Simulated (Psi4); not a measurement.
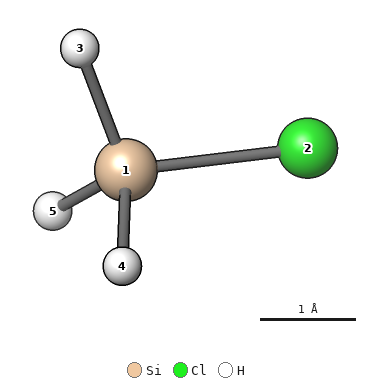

**Figure 1.** The structure as given in the input (ball-and-stick view, seen at a tilt; atoms are numbered from 1 in the order of the input). Bond lengths as drawn: Cl–Si 2.01 Å and H–Si 1.46 Å.

**SiH$_{3}$Cl: property calculation**

System: SiH$_{3}$Cl, SMILES [H][Si]([H])([H])Cl.
Method: OMP2/aug-cc-pVDZ-DK, RHF, sfX2C (Psi4 1.11).

The geometry comes from this level: GFN2-xTB.

### Input (input.inp)
```
memory 1600 MB

molecule molecule1 {
  Si     0.00054802     0.00366607    -0.24454946
  Cl     0.02020117    -0.03938189     3.55387564
  H      2.61222511     0.02118383    -1.12421697
  H     -1.32422558     2.27466334    -1.07049206
  H     -1.30872983    -2.26015024    -1.11463606
  units au
  symmetry c1
}

set basis aug-cc-pVDZ-DK
set reference rhf
set scf_type df
set freeze_core true
set mp2_type df
set num_frozen_uocc 1
set relativistic x2c

E, wfn = energy('omp2', return_wfn=True)
oeprop(wfn, 'MULTIPOLE(3)', 'MAYER_INDICES', 'MULLIKEN_CHARGES', title='OMP2')
```

Machine: 1 thread of Intel Xeon @ 2.90GHz (Ice Lake), 16 GiB of memory available, shared host.

Launch command:
```bash
psi4 -i input.inp -o input.out -n 1
```

### Log
```
Psi4 1.11 release

Relativistic analytic gradients are not implemented yet, re-routing to finite differences.
    For method 'OMP2', SCF Algorithm Type (re)set to DISK_DF.

   => Loading Basis Set <=

    Name: AUG-CC-PVDZ-DK
    Role: ORBITAL
    Keyword: BASIS

         ---------------------------------------------------------
                                   SCF
                              RHF Reference
                        1 Threads,   1525 MiB Core
         ---------------------------------------------------------

  ==> Geometry <==

    Molecular point group: c1
    Full point group: C1

    Geometry (in Bohr), charge = 0, multiplicity = 1:

       Center              X                  Y                   Z               Mass
    ------------   -----------------  -----------------  -----------------  -----------------
         SI          -0.010075885712     0.022441450925    -1.974112296422    27.976926534650
         CL           0.009577264288    -0.020606509075     1.824312803578    34.968852682000
         H            2.601601204288     0.039959210925    -2.853779806422     1.007825032230
         H           -1.334849485712     2.293438720925    -2.800054896422     1.007825032230
         H           -1.319353735712    -2.241374859075    -2.844198896422     1.007825032230

  Running in c1 symmetry.

  Rotational constants: A =      2.90331  B =      0.23147  C =      0.23147 [cm^-1]
  Rotational constants: A =  87038.93863  B =   6939.36288  C =   6939.16765 [MHz]
  Nuclear repulsion =   88.098848326035707

  Charge       = 0
  Multiplicity = 1
  Electrons    = 34
  Nalpha       = 17
  Nbeta        = 17

  ==> Algorithm <==

  SCF Algorithm Type is DISK_DF.
  DIIS enabled.
  MOM disabled.
  Fractional occupation disabled.
  Guess Type is SAD.
  Energy threshold   = 1.00e-08
  Density threshold  = 1.00e-08
  Integral threshold = 1.00e-12

  ==> Primary Basis <==

  Basis Set: AUG-CC-PVDZ-DK
    Blend: AUG-CC-PVDZ-DK
    Number of shells: 37
    Number of basis functions: 81
    Number of Cartesian functions: 85
    Spherical Harmonics?: true
    Max angular momentum: 2

   => Loading Basis Set <=

    Name: (AUG-CC-PVDZ-DK AUX)
    Role: JKFIT
    Keyword: DF_BASIS_SCF

   => Loading Basis Set <=

    Name: (AUG-CC-PVDZ-DK AUX)
    Role: DECON
    Keyword: BASIS_RELATIVISTIC

  ==> Integral Setup <==

  ==> DiskDFJK: Density-Fitted J/K Matrices <==

    J tasked:                  Yes
    K tasked:                  Yes
    wK tasked:                  No
    Integrals threads:           1
    Memory [MiB]:             1144
    Algorithm:                Core
    Integral Cache:           SAVE
    Schwarz Cutoff:          1E-12
    Fitting Condition:       1E-10

   => Auxiliary Basis Set <=

  Basis Set: (AUG-CC-PVDZ-DK AUX)
    Blend: DEF2-UNIVERSAL-JKFIT
    Number of shells: 94
    Number of basis functions: 310
    Number of Cartesian functions: 370
    Spherical Harmonics?: true
    Max angular momentum: 4

 OEINTS: Using relativistic (X2C) overlap, kinetic, and potential integrals.
         ------------------------------------------------------------
         Spin-Free X2C Integrals at the One-Electron Level (SFX2C-1e)
         ------------------------------------------------------------

  ==> X2C Options <==

    Computational Basis: AUG-CC-PVDZ-DK
    X2C Basis: (AUG-CC-PVDZ-DK AUX)
    The X2C Hamiltonian will be computed in the X2C Basis

    Comparing only 81 out of 133 elements of H_Dirac

    The 1-norm of |H_X2C - H_Dirac| is: 116.068405440402

    WARNING: The X2C and Dirac Hamiltonians have substatially different eigenvalues!
             This is probably caused by the recontraction of the basis set.

  Minimum eigenvalue in the overlap matrix is 3.7919029730E-04.
  Reciprocal condition number of the overlap matrix is 4.9712525335E-05.
    Using symmetric orthogonalization.

  ==> Pre-Iterations <==

  SCF Guess: Superposition of Atomic Densities via on-the-fly atomic UHF (no occupation information).

   -------------------------
    Irrep   Nso     Nmo
   -------------------------
     A         81      81
   -------------------------
    Total      81      81
   -------------------------

  ==> Iterations <==

                           Total Energy        Delta E     RMS |[F,P]|

   @DF-RHF iter SAD:  -751.89972609832364   -7.51900e+02   0.00000e+00
   @DF-RHF iter   1:  -752.20805179798867   -3.08326e-01   1.74433e-03 ADIIS/DIIS
   @DF-RHF iter   2:  -752.22883779858853   -2.07860e-02   5.33794e-04 ADIIS/DIIS
   @DF-RHF iter   3:  -752.23094224998749   -2.10445e-03   1.89954e-04 ADIIS/DIIS
   @DF-RHF iter   4:  -752.23123704280169   -2.94793e-04   2.44643e-05 DIIS
   @DF-RHF iter   5:  -752.23124294889362   -5.90609e-06   6.00154e-06 DIIS
   @DF-RHF iter   6:  -752.23124322917397   -2.80280e-07   1.30354e-06 DIIS
   @DF-RHF iter   7:  -752.23124324154026   -1.23663e-08   2.61072e-07 DIIS
   @DF-RHF iter   8:  -752.23124324222579   -6.85532e-10   5.44829e-08 DIIS
   @DF-RHF iter   9:  -752.23124324225989   -3.41061e-11   9.51210e-09 DIIS
  Energy and wave function converged.

  ==> Post-Iterations <==

    Orbital Energies [Eh]
    ---------------------

    Doubly Occupied:

       1A   -105.202088     2A    -68.991147     3A    -10.624050
       4A     -8.026162     5A     -8.023410     6A     -8.023409
       7A     -6.199880     8A     -4.279694     9A     -4.277880
      10A     -4.277879    11A     -1.115070    12A     -0.739608
      13A     -0.535668    14A     -0.535622    15A     -0.534710
      16A     -0.451450    17A     -0.451265

    Virtual:

      18A      0.038905    19A      0.050469    20A      0.058895
      21A      0.058934    22A      0.089170    23A      0.089183
      24A      0.117056    25A      0.156075    26A      0.159899
      27A      0.159952    28A      0.164023    29A      0.193014
      30A      0.193323    31A      0.243700    32A      0.243933
      33A      0.254192    34A      0.311256    35A      0.346189
      36A      0.346379    37A      0.364281    38A      0.364339
      39A      0.373057    40A      0.436606    41A      0.441190
      42A      0.484132    43A      0.484409    44A      0.526330
      45A      0.526526    46A      0.563427    47A      0.563700
      48A      0.573826    49A      0.589345    50A      0.602445
      51A      0.602791    52A      0.689672    53A      0.719171
      54A      0.719389    55A      0.841395    56A      0.841834
      57A      0.841983    58A      0.977456    59A      0.977564
      60A      0.988165    61A      1.073311    62A      1.073631
      63A      1.104784    64A      1.225207    65A      1.357799
      66A      1.357904    67A      1.460968    68A      1.461162
      69A      1.523110    70A      1.525850    71A      1.525874
      72A      1.741314    73A      1.769516    74A      1.890617
      75A      1.890943    76A      1.993666    77A      2.109168
      78A      2.109387    79A      2.181481    80A      2.333437
      81A      2.333921

    Final Occupation by Irrep:
              A
    DOCC [    17 ]
    NA   [    17 ]
    NB   [    17 ]

  @DF-RHF Final Energy:  -752.23124324225989

   => Energetics <=

    Nuclear Repulsion Energy =             88.0988483260357071
    One-Electron Energy =               -1216.0821982061831932
    Two-Electron Energy =                 375.7521066378874934
    Total Energy =                       -752.2312432422600068

Computation Completed

Properties will be evaluated at   0.000000,   0.000000,   0.000000 [a0]

Properties computed using the SCF density matrix

 Multipole Moments:

 ------------------------------------------------------------------------------------
     Multipole            Electronic (a.u.)      Nuclear  (a.u.)        Total (a.u.)
 ------------------------------------------------------------------------------------

 L = 1.  Multiply by 2.5417464519 to convert [e a0] to [Debye]
 Dipole X            :          0.0300085           -0.0308509           -0.0008424
 Dipole Y            :         -0.0485866            0.0558927            0.0073061
 Dipole Z            :          4.5669227           -5.1222881           -0.5553654
 Magnitude           :                                                    0.5554141

 ------------------------------------------------------------------------------------

	total time  =          2 seconds =       0.03 minutes
  Constructing Basis Sets for DFOCC...

   => Loading Basis Set <=

    Name: (AUG-CC-PVDZ-DK AUX)
    Role: JKFIT
    Keyword: DF_BASIS_SCF

   => Loading Basis Set <=

    Name: (AUG-CC-PVDZ-DK AUX)
    Role: RIFIT
    Keyword: DF_BASIS_CC

  Module DFOCC Options:
  ----------------------------------------------------------------------------
  ACTIVE                        => (empty)
  BASIS_RELATIVISTIC            => (empty)
  BENCH                         => (empty)
  CC_DIIS_MAX_VECS              => (empty)
  CC_DIIS_MIN_VECS              => (empty)
  CC_LAMBDA                     => (empty)
  CC_MAXITER                    => (empty)
  CC_TYPE                       => (empty)
  CHOLESKY                      => FALSE           !
  CHOLESKY_TOLERANCE            => (empty)
  CI_TYPE                       => (empty)
  COMPUT_S2                     => (empty)
  CUBEPROP_BASIS_FUNCTIONS      => (empty)
  CUBEPROP_FILEPATH             => (empty)
  CUBEPROP_ISOCONTOUR_THRESHOLD => (empty)
  CUBEPROP_ORBITALS             => (empty)
  CUBEPROP_TASKS                => (empty)
  CUBIC_BASIS_TOLERANCE         => (empty)
  CUBIC_BLOCK_MAX_POINTS        => (empty)
  CUBIC_GRID_OVERAGE            => (empty)
  CUBIC_GRID_SPACING            => (empty)
  CUTOFF                        => (empty)
  DDX                           => (empty)
  DEBUG                         => (empty)
  DERTYPE                       => (empty)
  DF_BASIS_CC                   => (empty)
  DIE_IF_NOT_CONVERGED          => (empty)
  DKH_ORDER                     => (empty)
  DOCC                          => (empty)
  DO_DIIS                       => (empty)
  DO_LEVEL_SHIFT                => (empty)
  DO_SCS                        => FALSE           !
  DO_SOS                        => FALSE           !
  E3_SCALE                      => (empty)
  EKT_IP                        => (empty)
  EXTERNAL_POTENTIAL_SYMMETRY   => (empty)
  E_CONVERGENCE                 => 1e-06           !
  FREEZE_CORE                   => TRUE            !
  FREEZE_CORE_POLICY            => (empty)
  FROZEN_DOCC                   => (empty)
  FROZEN_UOCC                   => (empty)
  HESS_TYPE                     => (empty)
  INTEGRAL_CUTOFF               => (empty)
  INTEGRAL_PACKAGE              => (empty)
  LEVEL_SHIFT                   => (empty)
  LINEQ_SOLVER                  => (empty)
  LITERAL_CFOUR                 => (empty)
  LS_THC_BASIS_TOLERANCE        => (empty)
  LS_THC_DF                     => (empty)
  LS_THC_PRUNING_SCHEME         => (empty)
  LS_THC_RADIAL_POINTS          => (empty)
  LS_THC_SPHERICAL_POINTS       => (empty)
  LS_THC_S_EPSILON              => (empty)
  LS_THC_WEIGHTS_TOLERANCE      => (empty)
  MAT_NUM_COLUMN_PRINT          => (empty)
  MAX_MOGRAD_CONVERGENCE        => (empty)
  MAX_RADIAL_MOMENT             => (empty)
  MBIS_D_CONVERGENCE            => (empty)
  MBIS_MAXITER                  => (empty)
  MBIS_PRUNING_SCHEME           => (empty)
  MBIS_RADIAL_POINTS            => (empty)
  MBIS_SPHERICAL_POINTS         => (empty)
  MOLDEN_WITH_VIRTUAL           => (empty)
  MOLDEN_WRITE                  => (empty)
  MO_DIIS_NUM_VECS              => (empty)
  MO_MAXITER                    => (empty)
  MO_STEP_MAX                   => (empty)
  MP2_AMP_TYPE                  => (empty)
  MP2_OS_SCALE                  => (empty)
  MP2_SOS_SCALE                 => (empty)
  MP2_SOS_SCALE2                => (empty)
  MP2_SS_SCALE                  => (empty)
  MP2_TYPE                      => DF              !
  MP_TYPE                       => (empty)
  NAT_ORBS                      => FALSE           !
  NUM_FROZEN_DOCC               => (empty)
  NUM_FROZEN_UOCC               => 1               !
  NUM_GPUS                      => (empty)
  OCC_ORBS_PRINT                => (empty)
  OEPROP                        => (empty)
  OO_SCALE                      => (empty)
  OPT_METHOD                    => (empty)
  ORBITAL_OPTIMIZER_PACKAGE     => (empty)
  ORB_OPT                       => TRUE            !
  ORB_RESP_SOLVER               => (empty)
  ORTH_TYPE                     => (empty)
  PARENT_SYMMETRY               => (empty)
  PCG_BETA_TYPE                 => (empty)
  PCG_CONVERGENCE               => (empty)
  PCG_MAXITER                   => (empty)
  PCM                           => (empty)
  PE                            => (empty)
  PPL_TYPE                      => (empty)
  PRINT                         => (empty)
  PRINT_NOONS                   => (empty)
  PROPERTIES                    => (empty)
  PROPERTIES_ORIGIN             => (empty)
  PUREAM                        => (empty)
  QCHF                          => (empty)
  QC_MODULE                     => (empty)
  RAS1                          => (empty)
  RAS2                          => (empty)
  RAS3                          => (empty)
  RAS4                          => (empty)
  READ_SCF_3INDEX               => (empty)
  REGULARIZATION                => (empty)
  REG_PARAM                     => (empty)
  RELATIVISTIC                  => X2C             !
  REMP_A                        => (empty)
  RESTRICTED_DOCC               => (empty)
  RESTRICTED_UOCC               => (empty)
  RMS_MOGRAD_CONVERGENCE        => (empty)
  R_CONVERGENCE                 => (empty)
  SCF_TYPE                      => DISK_DF         !
  SCREENING                     => (empty)
  SCS_TYPE                      => (empty)
  SOCC                          => (empty)
  SOS_TYPE                      => (empty)
  TRIPLES_IABC_TYPE             => (empty)
  WFN                           => (empty)
  WFN_TYPE                      => DF-OMP2         !
  WRITER_FILE_LABEL             => (empty)
  ZORA_BASIS_TOLERANCE          => (empty)
  ZORA_NR_DEBUG                 => (empty)
  ZORA_PRUNING_SCHEME           => (empty)
  ZORA_RADIAL_POINTS            => (empty)
  ZORA_SPHERICAL_POINTS         => (empty)

	Warning: cc_lambda option is changed to TRUE
	For this residual convergence, default PCG convergence is:     1.00e-07
	For this energy convergence, default RMS orbital gradient is:     3.16e-07
	For this energy convergence, default MAX orbital gradient is:     2.00e-06

 ==============================================================================
 ==============================================================================
 ==============================================================================

                      DF-OMP2 (DF-OO-MP2)

 ==============================================================================
 ==============================================================================
 ==============================================================================

	MO Hessian type is changed to 'APPROX_DIAG'

RuntimeError:
Fatal Error: Frozen virtual approximation is not available for orbital-optimized methods.

Printing out the relevant lines from the Psithon --> Python processed input file:
    core.set_global_option("SCF_TYPE", "df")
    core.set_global_option("FREEZE_CORE", "true")
    core.set_global_option("MP2_TYPE", "df")
    core.set_global_option("NUM_FROZEN_UOCC", 1)
    core.set_global_option("RELATIVISTIC", "x2c")
--> E, wfn = energy('omp2', return_wfn=True)
    oeprop(wfn, 'MULTIPOLE(3)', 'MAYER_INDICES', 'MULLIKEN_CHARGES', title='OMP2')

!----------------------------------------------------------------------------------!
!                                                                                  !
! Fatal Error: Frozen virtual approximation is not available for orbital-optimized !
!     methods.                                                                     !
!                                                                                  !
!----------------------------------------------------------------------------------!

    Psi4 run time: 0:00:02.70
```

### Outcome

- outcome: refused by the program

### What went wrong

Settings chosen away from the usual ones: num_frozen_uocc set to 1. The program refused the input: “Fatal Error: Frozen virtual approximation is not available for orbital-optimized methods.”

Cost: the Psi4 run behind this (5 atoms in its input) lasted 4.5 s of wall time on one thread of Intel Xeon Platinum 8375C (Ice Lake). The machine was shared with other jobs, which can slow a run.
